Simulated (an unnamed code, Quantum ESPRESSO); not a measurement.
# Charging W(100), 5 layers, part 5 of 6

Aim: potential against charge for W(100), 5 layers facing a metal electrode, and the capacitance that follows.

Quantum ESPRESSO 7.5; plane-wave DFT, PBE, GBRV ultrasoft pseudopotentials; geometry by the unnamed code with PAW datasets.

So far. Step 8 (SCF with pw.x: charge 0.0599 e): The electrode's potential over the Fermi level goes from 6.851 to 9.633 eV, the far face's from 4.242 to 4.241 eV. Step 8 (SCF with pw.x: charge 0.0599 e): Gauss's law asks for a slope of 180.95 q/A = 1.085 eV/Å in the gap; the run gives 1.081.

### 10. Self-consistent run: constant Fermi level -5.0 eV

GC-SCF turns the question round: the Fermi level is set (gcscf_mu, against the electrode) and the charge is found.

mu0.in reads:

```
&control
  prefix = 'mu0'
  outdir = './out'
  pseudo_dir = './pseudo'
  calculation = 'scf'
  tprnfor = .true.
/
&system
  ibrav = 0
  nat = 5
  ntyp = 1
  ecutwfc = 40
  ecutrho = 200
  occupations = 'smearing'
  smearing = 'mv'
  degauss = 0.02
  assume_isolated = 'esm'
  esm_bc = 'bc3'
  lgcscf = .true.
  gcscf_mu = -5.0
  gcscf_conv_thr = 0.001
/
&electrons
  conv_thr = 1e-09
  mixing_beta = 0.2
  electron_maxstep = 160
  mixing_mode = 'TF'
  diagonalization = 'rmm-davidson'
  diago_rmm_conv = .false.
  diago_full_acc = .true.
/
ATOMIC_SPECIES
  W   183.8400  w_pbe_v1.2.uspp.F.UPF
CELL_PARAMETERS angstrom
  3.16000000000000 0.00000000000000 0.00000000000000
  0.00000000000000 3.16000000000000 0.00000000000000
  0.00000000000000 0.00000000000000 21.32000000000000
ATOMIC_POSITIONS crystal
  W   0.000000000000 0.000000000000 -0.122708311880
  W   0.500000000000 0.500000000000 -0.048599493880
  W   0.000000000000 0.000000000000 0.025509324120
  W   0.500000000000 0.500000000000 0.102632675174
  W   -0.000000000000 -0.000000000000 0.169612627077
K_POINTS automatic
  8 8 1 0 0 0
```

Command:

```bash
$ OMP_NUM_THREADS=1 mpirun -n 4 pw.x -nk 4 -in mu0.in > mu0.out
```

Output:

```text
[banner, memory and clock lines left out]
Program PWSCF v.7.5 starts
[citation notice left out]

[...]
Message from routine iosys:
[...]
Message from routine setup:
[...]
bravais-lattice index     =            0
     lattice parameter (alat)  =       5.9715  a.u.
     unit-cell volume          =    1436.6731 (a.u.)^3
     number of atoms/cell      =            5
     number of atomic types    =            1
     number of electrons       =        70.00
     number of Kohn-Sham states=           42
     kinetic-energy cutoff     =      40.0000  Ry
     charge density cutoff     =     200.0000  Ry
     scf convergence threshold =      1.0E-09
     mixing beta               =       0.2000
     number of iterations used =            8  TF        mixing
     Exchange-correlation= SLA  PW   PBE  PBE
                           (   1   4   3   4   0   0   0)

     Effective Screening Medium Method
     Boundary Conditions: Vacuum-Slab-Metal
     total charge in unit cell        =   0.0000
     grid points for fit at edges     =        4

     >>>>> Grand-Canonical SCF is activated <<<<<
     Initial Total Charge  =     0.000000 e
     Target Fermi Energy   =    -5.000000 eV
     Thr. of Fermi Energy  =     0.001000 eV
     Wave-shift of Kerker  =     0.400000 bohr^-1
     Wave-shift of Hartree =     1.500000 bohr^-1
     Mixing Rate of Fermi  =     0.050000

[...]
PseudoPot. # 1 for W  read from file:
     ./pseudo/w_pbe_v1.2.uspp.F.UPF
     Pseudo is Ultrasoft + core correction, Zval = 14.0
     Generated by new atomic code, or converted to UPF format
     Using radial grid of  923 points,  8 beta functions with:
                l(1) =   0
                l(2) =   0
                l(3) =   0
                l(4) =   1
                l(5) =   1
                l(6) =   2
                l(7) =   2
                l(8) =   3
     Q(r) pseudized with  6 coefficients,  rinner =    1.350   1.350   1.350
                                                       1.350   1.350   1.350
                                                       1.350

     atomic species   valence    mass     pseudopotential
     W                14.00   183.84000     W ( 1.00)

      8 Sym. Ops. (no inversion) found

[...]
number of k points=    15  Marzari-Vanderbilt smearing, width (Ry)=  0.0200
[...]
Dense  grid:    68685 G-vectors     FFT dimensions: (  27,  27, 192)

     Smooth grid:    48811 G-vectors     FFT dimensions: (  25,  25, 180)

     Initial potential from superposition of free atoms

     starting charge      69.4983, renormalised to      70.0000

     negative rho (up, down):  3.154E-01 0.000E+00
     Starting wfcs are   65 randomized atomic wfcs

     Self-consistent Calculation

     iteration #  1     ecut=    40.00 Ry     beta= 0.20
     Davidson diagonalization with overlap
     ethr =  1.00E-05,  avg # of iterations = 23.6

     negative rho (up, down):  3.157E-01 0.000E+00

     total energy              =    -795.40854466 Ry
     estimated scf accuracy    <       0.23863120 Ry

     total charge of GC-SCF    =      -0.00569123 e
     the Fermi energy          =      -6.02553486 eV
                        (error :       1.02553486 eV)

     iteration #  2     ecut=    40.00 Ry     beta= 0.20
[...]
negative rho (up, down):  3.166E-01 0.000E+00

[...]
total energy              =    -795.34773975 Ry
     estimated scf accuracy    <       0.12859243 Ry

     total charge of GC-SCF    =      -0.00744995 e
     the Fermi energy          =      -5.22499918 eV
                        (error :       0.22499918 eV)

     iteration #  3     ecut=    40.00 Ry     beta= 0.20
     RMM-DIIS diagonalization
[...]
negative rho (up, down):  3.183E-01 0.000E+00

[...]
total energy              =    -795.29842640 Ry
     estimated scf accuracy    <       0.06683454 Ry

     total charge of GC-SCF    =      -0.00440748 e
     the Fermi energy          =      -4.58338292 eV
                        (error :       0.41661708 eV)

     iteration #  4     ecut=    40.00 Ry     beta= 0.20
     RMM-DIIS diagonalization
     c_bands:  1 eigenvalues not converged
[...]
negative rho (up, down):  3.206E-01 0.000E+00

[...]
total energy              =    -795.26910386 Ry
     estimated scf accuracy    <       0.07684713 Ry

     total charge of GC-SCF    =      -0.00203968 e
     the Fermi energy          =      -5.13767364 eV
                        (error :       0.13767364 eV)

     iteration #  5     ecut=    40.00 Ry     beta= 0.20
[...]
negative rho (up, down):  3.242E-01 0.000E+00

[...]
total energy              =    -795.30235262 Ry
     estimated scf accuracy    <       0.00643189 Ry

     total charge of GC-SCF    =       0.00081460 e
     the Fermi energy          =      -4.79981745 eV
                        (error :       0.20018255 eV)

     iteration #  6     ecut=    40.00 Ry     beta= 0.20
     RMM-DIIS diagonalization
[...]
negative rho (up, down):  3.250E-01 0.000E+00

[...]
total energy              =    -795.30711678 Ry
     estimated scf accuracy    <       0.00211411 Ry

     total charge of GC-SCF    =       0.00050089 e
     the Fermi energy          =      -5.04627080 eV
                        (error :       0.04627080 eV)

[...]
iteration # 30     ecut=    40.00 Ry     beta= 0.20
[...]
negative rho (up, down):  3.275E-01 0.000E+00

[...]
total energy              =    -795.30713103 Ry
     estimated scf accuracy    <          5.7E-09 Ry

     total charge of GC-SCF    =       0.00963766 e
     the Fermi energy          =      -4.99993743 eV
                        (error :       0.00006257 eV)

     iteration # 31     ecut=    40.00 Ry     beta= 0.20
     RMM-DIIS diagonalization
[...]
negative rho (up, down):  3.275E-01 0.000E+00

[...]
total energy              =    -795.30712707 Ry
     estimated scf accuracy    <          3.4E-09 Ry

     total charge of GC-SCF    =       0.00964674 e
     the Fermi energy          =      -5.00001746 eV
                        (error :       0.00001746 eV)

     iteration # 32     ecut=    40.00 Ry     beta= 0.20
     RMM-DIIS diagonalization
[...]
negative rho (up, down):  3.275E-01 0.000E+00

[...]
total energy              =    -795.30717252 Ry
     estimated scf accuracy    <          1.5E-09 Ry

     total charge of GC-SCF    =       0.00963771 e
     the Fermi energy          =      -5.00003064 eV
                        (error :       0.00003064 eV)

     iteration # 33     ecut=    40.00 Ry     beta= 0.20
     RMM-DIIS diagonalization
[...]
negative rho (up, down):  3.275E-01 0.000E+00

[...]
End of self-consistent calculation

          k = 0.0000 0.0000 0.0000 (  6105 PWs)   bands (ev):

   -79.1551 -79.0645 -78.9452 -78.8659 -78.7706 -43.5840 -43.5137 -43.5137
   -43.4736 -43.3848 -43.2896 -43.2896 -43.1047 -43.1047 -42.9728 -42.7732
   -42.7732 -42.7321 -42.6083 -42.6083 -13.8496 -12.0144 -10.3967 -10.2778
    -9.7683  -9.3154  -9.0927  -7.4148  -6.1252  -6.1252  -5.8218  -5.6563
    -5.6563  -5.3520  -5.2102  -5.0668  -4.9046  -4.8980  -4.8980  -3.3565
    -3.2866  -3.2866

          k = 0.0000 0.1250 0.0000 (  6116 PWs)   bands (ev):

   -79.1501 -79.0615 -78.9383 -78.8687 -78.7764 -43.6296 -43.6086 -43.4830
   -43.4610 -43.3812 -43.2657 -43.2544 -43.2139 -43.1008 -42.8651 -42.8428
   -42.7924 -42.7118 -42.6358 -42.6168 -13.5006 -11.7615 -10.2050 -10.0378
    -9.6495  -9.2909  -8.7870  -7.4231  -6.5644  -6.4397  -6.4288  -5.7205
    -5.5904  -5.5800  -5.4444  -5.0412  -4.7667  -4.1353  -4.0722  -4.0493
    -3.7366  -3.0641

[...]
the Fermi energy is    -5.0000 ev

!    total energy              =    -795.30729252 Ry
     estimated scf accuracy    <          4.6E-10 Ry

!    total charge of GC-SCF    =       0.00964459 e
     smearing contrib. (-TS)   =       0.00064810 Ry
     internal energy E=F+TS    =    -795.30794061 Ry

     The total energy is F=E-TS. E is the sum of the following terms:
     one-electron contribution =  -57628.74086430 Ry
     hartree contribution      =   28786.18066044 Ry
     xc contribution           =    -205.83548644 Ry
     ewald contribution        =   28253.09129401 Ry
     pot.stat. contrib. (-muN) =      -0.00354432 Ry

     convergence has been achieved in  33 iterations

     negative rho (up, down):  3.275E-01 0.000E+00

     Forces acting on atoms (cartesian axes, Ry/au):

     atom    1 type  1   force =     0.00000000    0.00000000    0.04601240
     atom    2 type  1   force =     0.00000000    0.00000000   -0.04552997
     atom    3 type  1   force =     0.00000000    0.00000000   -0.00237217
     atom    4 type  1   force =     0.00000000    0.00000000    0.00152436
     atom    5 type  1   force =     0.00000000    0.00000000    0.00041912

     Total force =     0.064794     Total SCF correction =     0.000422

[...]
```

Read from the output:

| Property | Result |
| --- | --- |
| Fermi energy | -5 eV |
| charge found by GC-SCF | 0.009645 e |
| vacuum line at the lower end of the cell, over the Fermi level | 4.248 eV |
| slope of the potential above | 0.1742 eV/Å |
| vacuum line at the upper end of the cell, over the Fermi level | 5.000 eV |

The potential energy, planar mean oscillates, so the rows of the table below give means over windows of 2 Å about each position, cut where the curve ends. Its maxima inside the range that stand out by 2 % of the span (Å: eV): -1.8: -8.04, -0.2: -8.51, 1.3: -7.76, 2.9: -10.1. Its minima: -2.5: -10.2, -1.0: -10.7, 0.6: -10.7, 2.2: -10.9, 3.4: -10.6.

Electrostatic potential energy of an electron; zero at the Fermi level. Table of potential energy, planar mean by z; means over each step:

| z (Å) | potential energy, planar mean (eV) |
| --- | --- |
| -10 | 4.25 |
| -8 | 4.25 |
| -6 | 4.20 |
| -4 | 0.582 |
| -2 | -9.31 |
| 0 | -9.73 |
| 2 | -9.55 |
| 4 | -6.15 |
| 6 | 3.77 |
| 8 | 4.53 |
| 10 | 4.85 |

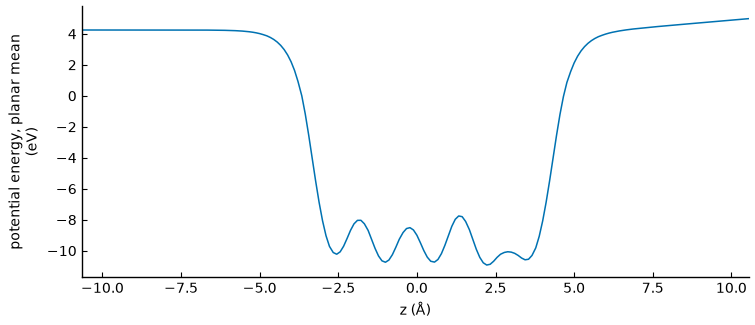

Potential energy, planar mean against z.

Gauss's law asks for a slope of 180.95 q/A = 0.175 eV/Å in the gap; the run gives 0.174.

### 11. Ground state: constant Fermi level -4.5 eV

mu1.in is the input of step 10 with these lines changed:

```diff
@@ -1,3 +1,3 @@
 &control
-  prefix = 'mu0'
+  prefix = 'mu1'
   outdir = './out'
@@ -19,3 +19,3 @@
   lgcscf = .true.
-  gcscf_mu = -5.0
+  gcscf_mu = -4.5
   gcscf_conv_thr = 0.001
```

Command:

```bash
$ OMP_NUM_THREADS=1 mpirun -n 4 pw.x -nk 4 -in mu1.in > mu1.out
```

Output:

```text
[banner, memory and clock lines left out]
Program PWSCF v.7.5 starts
[...]
Message from routine iosys:
[...]
Message from routine setup:
[...]
number of electrons       =        70.00
     number of Kohn-Sham states=           42
     kinetic-energy cutoff     =      40.0000  Ry
     charge density cutoff     =     200.0000  Ry
[...]
number of k points=    15  Marzari-Vanderbilt smearing, width (Ry)=  0.0200
[...]
Dense  grid:    68685 G-vectors     FFT dimensions: (  27,  27, 192)
[...]
negative rho (up, down):  3.154E-01 0.000E+00
     Starting wfcs are   65 randomized atomic wfcs
[...]
negative rho (up, down):  3.159E-01 0.000E+00
[...]
estimated scf accuracy    <       0.23444639 Ry
[...]
the Fermi energy          =      -6.00053486 eV
[...]
negative rho (up, down):  3.168E-01 0.000E+00
[...]
estimated scf accuracy    <       0.12912893 Ry
[...]
the Fermi energy          =      -4.75862620 eV
[...]
negative rho (up, down):  3.193E-01 0.000E+00
[...]
estimated scf accuracy    <       0.06027492 Ry
[...]
the Fermi energy          =      -4.33266117 eV
[...]
negative rho (up, down):  3.206E-01 0.000E+00
[...]
estimated scf accuracy    <       0.07233826 Ry
[...]
the Fermi energy          =      -3.81635970 eV
[...]
negative rho (up, down):  3.237E-01 0.000E+00
[...]
estimated scf accuracy    <       0.00443322 Ry
[...]
the Fermi energy          =      -4.40512107 eV
[...]
negative rho (up, down):  3.250E-01 0.000E+00
[...]
estimated scf accuracy    <       0.00128041 Ry
[...]
the Fermi energy          =      -4.41286762 eV
[...]
negative rho (up, down):  3.277E-01 0.000E+00
[...]
estimated scf accuracy    <       0.00057184 Ry
[...]
the Fermi energy          =      -4.44748324 eV
[...]
negative rho (up, down):  3.279E-01 0.000E+00
[...]
estimated scf accuracy    <       0.00042336 Ry
[...]
the Fermi energy          =      -4.47580973 eV
[...]
negative rho (up, down):  3.277E-01 0.000E+00
[...]
estimated scf accuracy    <       0.00008569 Ry
[...]
the Fermi energy          =      -4.46673490 eV
[...]
negative rho (up, down):  3.271E-01 0.000E+00
[...]
estimated scf accuracy    <       0.00006321 Ry
[...]
the Fermi energy          =      -4.47434005 eV
[...]
negative rho (up, down):  3.268E-01 0.000E+00
[...]
estimated scf accuracy    <       0.00006371 Ry
[...]
the Fermi energy          =      -4.47673995 eV
[...]
negative rho (up, down):  3.268E-01 0.000E+00
[...]
estimated scf accuracy    <       0.00001595 Ry
[...]
the Fermi energy          =      -4.47484047 eV
[...]
negative rho (up, down):  3.267E-01 0.000E+00
[...]
estimated scf accuracy    <       0.00000874 Ry
[...]
the Fermi energy          =      -4.48136976 eV
[...]
negative rho (up, down):  3.268E-01 0.000E+00
[...]
estimated scf accuracy    <       0.00000568 Ry
[...]
the Fermi energy          =      -4.48643637 eV
[...]
negative rho (up, down):  3.268E-01 0.000E+00
[...]
estimated scf accuracy    <       0.00000293 Ry
[...]
the Fermi energy          =      -4.48853055 eV
[...]
negative rho (up, down):  3.269E-01 0.000E+00
[...]
estimated scf accuracy    <       0.00000391 Ry
[...]
the Fermi energy          =      -4.48916597 eV
[...]
negative rho (up, down):  3.269E-01 0.000E+00
[...]
estimated scf accuracy    <       0.00000114 Ry
[...]
the Fermi energy          =      -4.49062189 eV
[...]
negative rho (up, down):  3.268E-01 0.000E+00
[...]
estimated scf accuracy    <       0.00000081 Ry
[...]
the Fermi energy          =      -4.49254067 eV
[...]
negative rho (up, down):  3.268E-01 0.000E+00
[...]
estimated scf accuracy    <       0.00000148 Ry
[...]
the Fermi energy          =      -4.49353537 eV
[...]
negative rho (up, down):  3.269E-01 0.000E+00
[...]
estimated scf accuracy    <       0.00000024 Ry
[...]
the Fermi energy          =      -4.49422429 eV
[...]
negative rho (up, down):  3.268E-01 0.000E+00
[...]
estimated scf accuracy    <       0.00000018 Ry
[...]
the Fermi energy          =      -4.49536245 eV
[...]
negative rho (up, down):  3.269E-01 0.000E+00
[...]
estimated scf accuracy    <       0.00000011 Ry
[...]
the Fermi energy          =      -4.49539060 eV
[...]
negative rho (up, down):  3.271E-01 0.000E+00
[...]
estimated scf accuracy    <       0.00000035 Ry
[...]
the Fermi energy          =      -4.49672137 eV
[...]
negative rho (up, down):  3.272E-01 0.000E+00
[...]
estimated scf accuracy    <       0.00000013 Ry
[...]
the Fermi energy          =      -4.49757485 eV
[...]
negative rho (up, down):  3.272E-01 0.000E+00
[...]
estimated scf accuracy    <       0.00000003 Ry
[...]
the Fermi energy          =      -4.49821792 eV
[...]
negative rho (up, down):  3.272E-01 0.000E+00
[...]
estimated scf accuracy    <       0.00000003 Ry
[...]
the Fermi energy          =      -4.49827755 eV
[...]
negative rho (up, down):  3.273E-01 0.000E+00
[...]
estimated scf accuracy    <       0.00000002 Ry
[...]
the Fermi energy          =      -4.49849836 eV
[...]
negative rho (up, down):  3.274E-01 0.000E+00
[...]
estimated scf accuracy    <       0.00000002 Ry
[...]
the Fermi energy          =      -4.49897451 eV
[...]
negative rho (up, down):  3.275E-01 0.000E+00
[...]
estimated scf accuracy    <          6.5E-09 Ry
[...]
the Fermi energy          =      -4.49941186 eV
[...]
negative rho (up, down):  3.275E-01 0.000E+00
[...]
estimated scf accuracy    <       0.00000002 Ry
[...]
the Fermi energy          =      -4.49993583 eV
[...]
negative rho (up, down):  3.275E-01 0.000E+00
[...]
estimated scf accuracy    <          4.5E-09 Ry
[...]
the Fermi energy          =      -4.49998313 eV
[...]
negative rho (up, down):  3.275E-01 0.000E+00
[...]
estimated scf accuracy    <          2.2E-09 Ry
[...]
the Fermi energy          =      -4.49992499 eV
[...]
negative rho (up, down):  3.275E-01 0.000E+00
[...]
estimated scf accuracy    <          1.3E-09 Ry
[...]
the Fermi energy          =      -4.49988887 eV
[...]
negative rho (up, down):  3.275E-01 0.000E+00
[...]
the Fermi energy is    -4.4999 ev
!    total energy              =    -795.30705353 Ry
     estimated scf accuracy    <          7.9E-10 Ry
!    total charge of GC-SCF    =       0.00408943 e
     smearing contrib. (-TS)   =       0.00064623 Ry
     internal energy E=F+TS    =    -795.30769976 Ry
[...]
one-electron contribution =  -57631.30344545 Ry
     hartree contribution      =   28788.74294786 Ry
     xc contribution           =    -205.83714364 Ry
     ewald contribution        =   28253.09129401 Ry
[...]
convergence has been achieved in  34 iterations
     negative rho (up, down):  3.275E-01 0.000E+00
[...]
Total force =     0.064793     Total SCF correction =     0.000211
[...]
```

Read from the output:

| Item | Value |
| --- | --- |
| Fermi energy | -4.500 eV |
| charge found by GC-SCF | 0.004089 e |
| vacuum line at the lower end of the cell, over the Fermi level | 4.245 eV |
| slope of the potential above | 0.07390 eV/Å |
| vacuum line at the upper end of the cell, over the Fermi level | 4.500 eV |

Gauss's law asks for a slope of 180.95 q/A = 0.074 eV/Å in the gap; the run gives 0.074.

(Part 5 of 6 ends here.)

[Logs are printed without paths, hosts, clocks, repeated set-up lines and the standing remarks that a program may print on its own settings, such as how far it seeks lower states.]

[Hosts, paths, dates, database ids (printed as entryN), source tags and the programs' standing remarks are cut or masked in the printed files.]

[Maps of the electrostatic potential energy from the unnamed code leave out the sawtooth potential of an applied field or a dipole correction, so their vacuum need not be flat; planar profiles and work functions include it.]
